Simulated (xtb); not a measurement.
**C6H12 (2-ethyl-1-butene): GFN0-xTB**

Aim: the energy change on altering one bond length of C6H12 (2-ethyl-1-butene) at GFN0-xTB, from 2 runs. 

The results are computed with xtb 6.7.1.

7 further runs of the same task are left out: 7 set aside as unsound or not needed.

### 1 The structure to begin with

C6H12 has 18 atoms, charge 0, and is taken as a singlet. As SMILES, `C=C(CC)CC`. The shape is that of a GFN2-xTB optimisation. This is one conformer, not always the lowest.

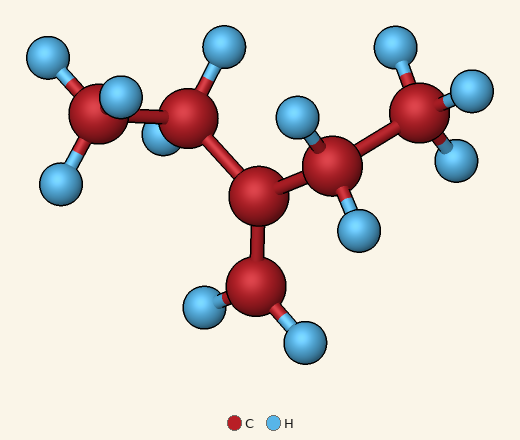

Viewed from a chosen angle; carbon red, hydrogen blue.

### 2 Energy and gradient at GFN0-xTB

The input, start.xyz:

```xyz
18
C6H12
C     -0.90329000    -1.44165000    -0.86521000
C     -0.26789000    -0.44778000    -0.26577000
C      0.85998000    -0.69239000     0.69864000
C      2.21748000    -0.51646000     0.01552000
C     -0.64210000     0.98954000    -0.50536000
C     -1.64202000     1.47486000     0.54601000
H     -0.65637000    -2.47307000    -0.67610000
H     -1.69710000    -1.26582000    -1.57208000
H      0.79216000    -1.70708000     1.09512000
H      0.78773000     0.00620000     1.53522000
H      2.31869000    -1.22148000    -0.80638000
H      3.02401000    -0.69062000     0.72428000
H      2.32330000     0.48963000    -0.38373000
H     -1.08973000     1.09523000    -1.49517000
H      0.24982000     1.61784000    -0.46585000
H     -1.90837000     2.51393000     0.36545000
H     -1.21952000     1.39662000     1.54527000
H     -2.54677000     0.87248000     0.51014000
```

On the command line:

```console
$ xtb --gfn 0 --grad -c 0 -- start.xyz | tee out.txt
```

Log (excerpt; [...] marks lines left out):

```text
* xtb version 6.7.1
[...]
          :  # basis functions                  48          :
[...]
          :  # electrons                        36          :
[...]
 Zeroth order Hamiltonian       ...        0 min,  0.000 sec (  9.966%)
[...]
         ::                     SUMMARY                     ::
         :::::::::::::::::::::::::::::::::::::::::::::::::::::
         :: total energy             -19.348103056687 Eh    ::
         :: gradient norm              0.011313896295 Eh/a0 ::
         :: HOMO-LUMO gap              4.906372137003 eV    ::
         ::.................................................::
         :: H0 energy                -19.656394695874 Eh    ::
         :: repulsion energy           0.337200407237 Eh    ::
         :: electrostat energy        -0.023505622088 Eh    ::
         :: -> Gsolv                   0.000000000000 Eh    ::
         ::    -> Gsasa                0.000000000000 Eh    ::
         ::    -> Gshift               0.000000000000 Eh    ::
         :: dispersion energy         -0.005403145962 Eh    ::
         :: short-range corr.          0.000000000000 Eh    ::
         :: add. restraining           0.000000000000 Eh    ::
         :: total charge              -0.000000000000 e     ::
         :::::::::::::::::::::::::::::::::::::::::::::::::::::
[...]
        18        2.0000           -0.4337278             -11.8023 (HOMO)
        19                         -0.2534219              -6.8960 (LUMO)
[...]
     #   Z          covCN         q      C6AA      α(0)
     1   6 C        2.844    -0.399    41.887    10.573
     2   6 C        2.942     0.064    28.008     8.653
     3   6 C        3.807    -0.091    24.878     7.187
     4   6 C        3.753    -0.376    32.042     8.169
     5   6 C        3.808    -0.090    24.865     7.185
     6   6 C        3.753    -0.376    32.028     8.167
     7   1 H        0.926     0.145     1.424     1.866
     8   1 H        0.926     0.145     1.422     1.865
     9   1 H        0.924     0.071     2.071     2.251
    10   1 H        0.924     0.066     2.129     2.282
    11   1 H        0.925     0.125     1.577     1.964
    12   1 H        0.925     0.110     1.692     2.034
    13   1 H        0.925     0.117     1.640     2.003
    14   1 H        0.924     0.071     2.074     2.252
[...]
     #   Z sym  total        # sym  WBO       # sym  WBO       # sym  WBO
 ---------------------------------------------------------------------------
     1   6 C    3.985 --     2 C    1.938     8 H    0.976     7 H    0.976
     2   6 C    3.970 --     1 C    1.938     3 C    1.013     5 C    1.013
     3   6 C    3.990 --     2 C    1.013     4 C    1.005     9 H    0.975
                            10 H    0.971
     4   6 C    3.980 --     3 C    1.005    12 H    0.984    11 H    0.982
                            13 H    0.981
     5   6 C    3.990 --     2 C    1.013     6 C    1.005    14 H    0.974
                            15 H    0.972
     6   6 C    3.980 --     5 C    1.005    16 H    0.984    18 H    0.982
                            17 H    0.981
     7   1 H    0.985 --     1 C    0.976
     8   1 H    0.985 --     1 C    0.976
     9   1 H    0.979 --     3 C    0.975
[...]
          | TOTAL ENERGY              -19.348103056687 Eh   |
          | GRADIENT NORM               0.011313896295 Eh/α |
          | HOMO-LUMO GAP               4.906372137003 eV   |
           -------------------------------------------------
[...]
```

Standard error:

```text
normal termination of xtb
```

Wall time 0.034 s (1 thread of Intel Xeon Platinum 8375C at 2.90GHz (Ice Lake), shared host).

### 3 The distorted shape at the same level

The input, .CHRG:

```
0
```

The input, .UHF:

```
0
```

The input, coord:

```
$coord
     -2.067235658416     -3.287836218478     -1.974884742706  c
     -0.506238731526     -0.846181564085     -0.502232512142  c
      1.625126672656     -1.308427471430      1.320238259709  c
      4.190429886835     -0.975967954324      0.029328549454  c
     -1.213393144622      1.869959589362     -0.954991994341  c
     -3.102968091158      2.787081472166      1.031809361307  c
     -1.600624483724     -5.236937537939     -1.617518635278  h
     -3.567319153406     -2.955565673985     -3.310675448420  h
      1.496965446884     -3.225913672826      2.069476873600  h
      1.488593960151      0.011716301973      2.901145341048  h
      4.381689067909     -2.308262666708     -1.523837352376  h
      5.714550698130     -1.305082656189      1.368690837544  h
      4.390400705343      0.925266602401     -0.725144605803  h
     -2.059291249788      2.069684743474     -2.825461809757  h
      0.472091380454      3.057274513465     -0.880328915157  h
     -3.606296644452      4.750639196480      0.690600412244  h
     -2.304558803504      2.639229300175      2.920137088600  h
     -4.812697802413      1.648748249213      0.964024885217  h
$end
```

On the command line:

```console
$ xtb coord --grad --gfn 0 > run.log 2> xtb.err
```

Log (excerpt; [...] marks lines left out):

```text
* xtb version 6.7.1
[...]
          :  # basis functions                  48          :
[...]
          :  # electrons                        36          :
[...]
 Zeroth order Hamiltonian       ...        0 min,  0.000 sec ( 10.411%)
[...]
         ::                     SUMMARY                     ::
         :::::::::::::::::::::::::::::::::::::::::::::::::::::
         :: total energy             -19.263639651192 Eh    ::
         :: gradient norm              0.170590234158 Eh/a0 ::
         :: HOMO-LUMO gap              2.094942572125 eV    ::
         ::.................................................::
         :: H0 energy                -19.525178750184 Eh    ::
         :: repulsion energy           0.291191030389 Eh    ::
         :: electrostat energy        -0.024398872288 Eh    ::
         :: -> Gsolv                   0.000000000000 Eh    ::
         ::    -> Gsasa                0.000000000000 Eh    ::
         ::    -> Gshift               0.000000000000 Eh    ::
         :: dispersion energy         -0.005253059108 Eh    ::
         :: short-range corr.          0.000000000000 Eh    ::
         :: add. restraining           0.000000000000 Eh    ::
         :: total charge               0.000000000000 e     ::
         :::::::::::::::::::::::::::::::::::::::::::::::::::::
[...]
        18        2.0000           -0.3985195             -10.8443 (HOMO)
        19                         -0.3215318              -8.7493 (LUMO)
[...]
          | TOTAL ENERGY              -19.263639651192 Eh   |
          | GRADIENT NORM               0.170590234158 Eh/α |
          | HOMO-LUMO GAP               2.094942572125 eV   |
           -------------------------------------------------
[...]
```

Standard error:

```text
normal termination of xtb
```

It took 0.034 s on 1 thread of Intel Xeon Platinum 8375C at 2.90GHz (Ice Lake), shared host.

### 4 What came out

Level: GFN0-xTB.

| quantity | value |
| --- | --- |
| first shape: total energy | -19.34810 Eh |
| first shape: dipole moment | 0.81 D |
| first shape: HOMO energy | -11.80 eV |
| first shape: LUMO energy | -6.90 eV |
| first shape: HOMO–LUMO gap | 4.91 eV |
| first shape: dispersion energy | -14.19 kJ/mol |
| first shape: largest force on an atom | 0.394 eV/Å |
| first shape: mean polarisability (D4 model) | 74.7 bohr³ |
| distorted shape: total energy | -19.26364 Eh |
| distorted shape: dipole moment | 2.73 D |
| distorted shape: HOMO energy | -10.84 eV |
| distorted shape: LUMO energy | -8.75 eV |
| distorted shape: HOMO–LUMO gap | 2.10 eV |
| distorted shape: dispersion energy | -13.79 kJ/mol |
| distorted shape: largest force on an atom | 6.560 eV/Å |
| distorted shape: mean polarisability (D4 model) | 74.7 bohr³ |
| energy change with the C1–C2 bond stretched from 1.323 to 1.720 Å | 2.298 eV |

In words: With the C1–C2 bond stretched from 1.323 to 1.720 Å the energy rises by 2.30 eV (53 kcal/mol). The first shape isn't relaxed at this level, so the change isn't measured from a minimum. The largest force (first shape) is 0.39 eV/Å: the shape isn't a stationary point for this species at this level.
